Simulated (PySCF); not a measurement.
# NMR shielding calculation, with input and output: C₉H₁₈Cl₂

- system: C₉H₁₈Cl₂
- method: GIAO PBE0/6-31G* NMR shielding, non-relativistic, gas phase (PySCF 2.14.0)

The geometry comes from this level: GFN2-xTB. Figures and captions count atoms from 1; the log counts them from 0 in places.

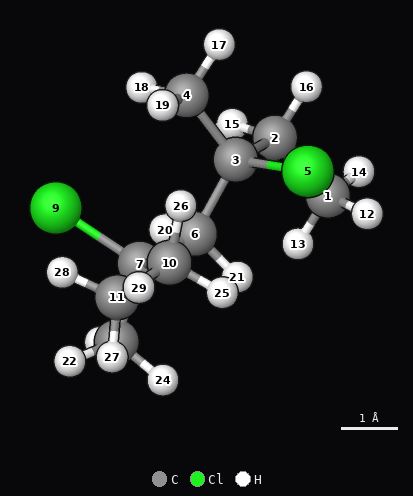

*The structure as given in the input (ball-and-stick view, seen at a tilt; atoms are numbered from 1 in the order of the input).*

### Input file
```
{"job": {"xc": "PBE0", "basis": "6-31G*", "kind": "nmr", "pop": true}, "charge": 0, "multiplicity": 1}
C     -2.996292     1.561234     0.055631
C     -2.721889     0.082675     0.307778
C     -1.251787    -0.278070     0.578135
C     -1.153803    -1.774441     0.837080
Cl    -0.790546     0.567945     2.110499
C     -0.368754     0.239215    -0.565149
C      1.105440    -0.177144    -0.699714
C      1.714671     0.637871    -1.839571
Cl     1.178612    -1.904702    -1.233795
C      1.913468    -0.030563     0.589520
C      3.399052    -0.342790     0.439053
H     -2.576654     2.167431     0.854448
H     -2.579263     1.890591    -0.892425
H     -4.069901     1.731165     0.027774
H     -3.058039    -0.501591    -0.552391
H     -3.307199    -0.237216     1.172494
H     -1.854235    -2.061283     1.619096
H     -1.402629    -2.319301    -0.070721
H     -0.156574    -2.067006     1.150005
H     -0.867412    -0.045165    -1.496124
H     -0.371547     1.330060    -0.509002
H      2.692928     0.251373    -2.109386
H      1.079095     0.592803    -2.721280
H      1.819295     1.677673    -1.536140
H      1.792220     0.996177     0.941585
H      1.499555    -0.689526     1.352087
H      3.904253     0.402343    -0.169437
H      3.539763    -1.320933    -0.014474
H      3.868265    -0.350873     1.419943
```

The first line tells a small driver script what to run in PySCF; the rest is the geometry in Å.

Machine: 1 CPU thread, shared host.

Run as:
```bash
OMP_NUM_THREADS=1 python <driver script> task.json out
```

### The program's output
```
coarse grid: 24184 points
cycle   1  E = -1273.4455973530  dE =  1.022e+00  |g| = 5.721e-01  |ddm| = 4.617e+00
cycle   2  E = -1273.4448344891  dE =  7.629e-04  |g| = 5.994e-01  |ddm| = 1.168e+00
cycle   3  E = -1273.5340318385  dE = -8.920e-02  |g| = 6.528e-02  |ddm| = 5.618e-01
cycle   4  E = -1273.5348955758  dE = -8.637e-04  |g| = 3.032e-02  |ddm| = 1.100e-01
cycle   5  E = -1273.5351212840  dE = -2.257e-04  |g| = 6.470e-03  |ddm| = 4.425e-02
cycle   6  E = -1273.5351330084  dE = -1.172e-05  |g| = 1.198e-03  |ddm| = 1.141e-02
cycle   7  E = -1273.5351333853  dE = -3.769e-07  |g| = 2.520e-04  |ddm| = 1.730e-03
final grid: 221064 points
cycle   8  E = -1273.4360843797  dE = -9.479e-05  |g| = 1.114e-02  |ddm| = 4.907e-02
cycle   9  E = -1273.4360769096  dE =  7.470e-06  |g| = 1.250e-02  |ddm| = 2.560e-02
cycle  10  E = -1273.4361175931  dE = -4.068e-05  |g| = 1.602e-03  |ddm| = 1.474e-02
cycle  11  E = -1273.4361182482  dE = -6.551e-07  |g| = 3.159e-04  |ddm| = 2.442e-03
cycle  12  E = -1273.4361182715  dE = -2.323e-08  |g| = 8.028e-05  |ddm| = 3.447e-04
cycle  13  E = -1273.4361182731  dE = -1.571e-09  |g| = 2.171e-05  |ddm| = 1.231e-04
cycle  14  E = -1273.4361182732  dE = -1.264e-10  |g| = 4.182e-06  |ddm| = 3.310e-05
```

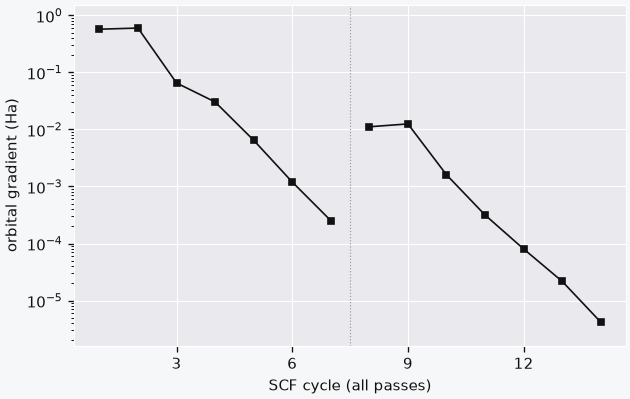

*Convergence of the self-consistent field: orbital gradient against the SCF cycle. The dotted line marks the change from a coarse to the final integration grid.*

The first 7 cycles use a coarse grid, the final grid takes over at cycle 8, and the field converges after 14 cycles in all.

```
converged SCF energy = -1273.4361182732

GIAO shielding tensors (ppm)
atom      isotropic    diamagn.    paramagn.     s11        s22        s33       span
  0 C      185.804     247.263     -61.459    178.042    184.380    194.990     16.948
  1 C      153.699     243.964     -90.265    137.686    143.800    179.610     41.924
  2 C      126.986     239.084    -112.099    105.526    112.580    162.851     57.325
  3 C      163.463     249.190     -85.727    151.780    157.091    181.519     29.739
  4 Cl     764.797    1148.906    -384.109    568.240    694.046   1032.106    463.865
  5 C      141.913     247.772    -105.859    128.749    141.226    155.765     27.016
  6 C      126.159     240.030    -113.871    101.697    115.294    161.487     59.789
  7 C      163.480     250.187     -86.707    141.329    157.482    191.629     50.300
  8 Cl     771.524    1148.605    -377.082    613.999    679.040   1021.532    407.533
  9 C      160.129     247.133     -87.004    151.588    157.096    171.703     20.115
 10 C      185.291     246.057     -60.766    178.139    181.792    195.942     17.803
 11 H       30.887      29.907       0.980     25.693     32.055     34.914      9.221
 12 H       31.454      30.254       1.199     26.080     31.579     36.702     10.622
 13 H       31.488      28.885       2.603     26.477     28.492     39.493     13.015
 14 H       30.592      30.804      -0.212     26.084     30.216     35.475      9.391
 15 H       30.538      31.515      -0.977     25.714     30.329     35.572      9.858
 16 H       30.835      31.634      -0.799     27.021     29.208     36.276      9.255
 17 H       30.684      31.266      -0.582     25.961     30.180     35.910      9.949
 18 H       29.961      30.940      -0.979     25.350     31.087     33.445      8.095
 19 H       30.284      33.358      -3.074     25.074     32.477     33.301      8.226
 20 H       29.936      33.559      -3.622     24.468     31.003     34.337      9.869
 21 H       30.490      31.893      -1.403     26.257     29.409     35.803      9.547
 22 H       30.907      31.040      -0.134     27.440     29.087     36.194      8.754
 23 H       31.341      31.392      -0.051     27.577     28.427     38.019     10.442
 24 H       30.340      32.042      -1.702     24.389     32.219     34.412     10.023
 25 H       29.674      31.951      -2.277     23.316     30.813     34.893     11.576
 26 H       31.354      29.890       1.464     26.225     30.207     37.630     11.405
 27 H       30.921      29.844       1.077     25.523     31.773     35.466      9.943
 28 H       31.291      28.730       2.561     26.086     28.998     38.788     12.702
```

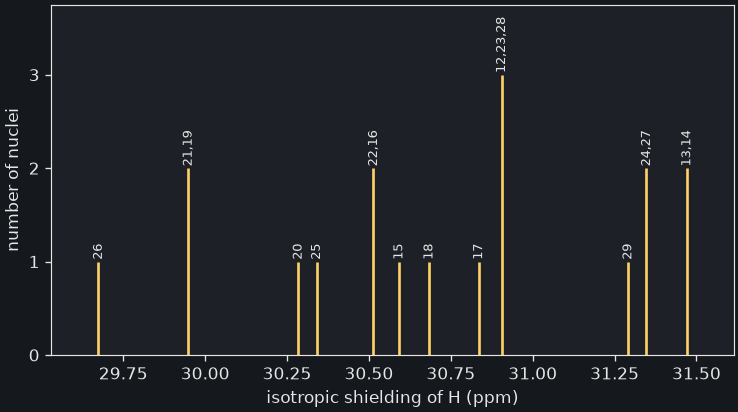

*Isotropic shieldings of the hydrogen nuclei in this fixed geometry, labelled by atom number; shielding grows to the right, so chemical shift grows to the left.*

The least shielded is H26 (29.7 ppm), the most shielded H14 (31.5 ppm).

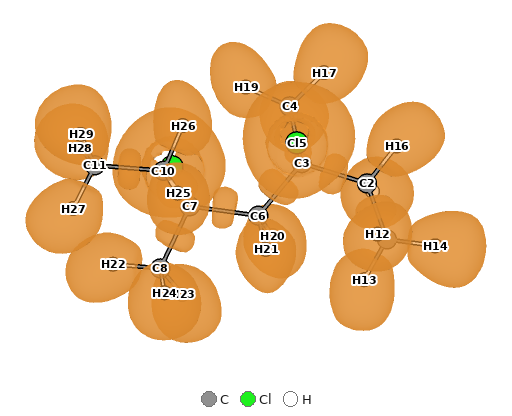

*Isosurface of the ELF at 0.8 (orange), seen face on. Only the valence region is drawn (cores and ρ < 0.01 e/Å³ removed).*

Values along the shortest contacts: C–C (1.52 Å): the ELF peaks at about 0.95 between the atoms, as expected for localised, shared-pair bonding. C–Cl (1.81 Å): the ELF peaks at about 0.85 between the atoms, which marks a shared electron pair.

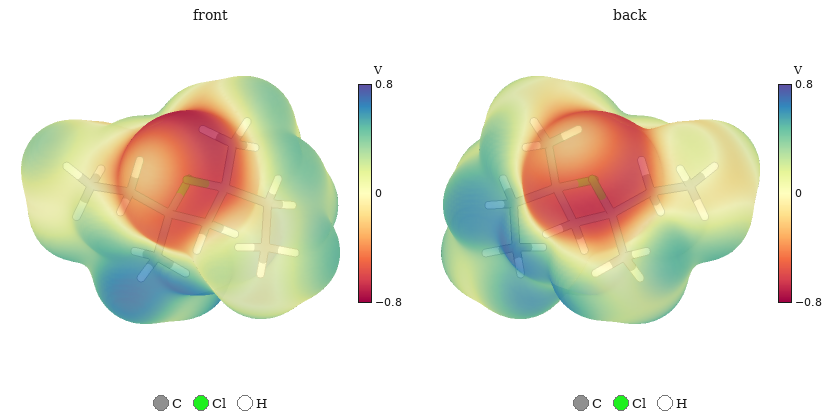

*The electrostatic potential painted on the density surface at 0.001 e/bohr³, seen at a tilt and from behind; red is negative and blue positive.*

Its dipole moment is 1.64 D.

### Results in brief

```csv
quantity,value
outcome,converged
total energy,−1273.436118 hartree
HOMO,−7.83 eV
LUMO,1.09 eV
dipole moment,1.64 D
"isotropic shielding, C",126.2 to 185.8 ppm
"isotropic shielding, Cl",764.8 to 771.5 ppm
"isotropic shielding, H",29.7 to 31.5 ppm
wall time,72 s
peak memory,1.1 GiB
```

Hardware: one thread of Intel Xeon Platinum 8581C. The machine was shared with other jobs.
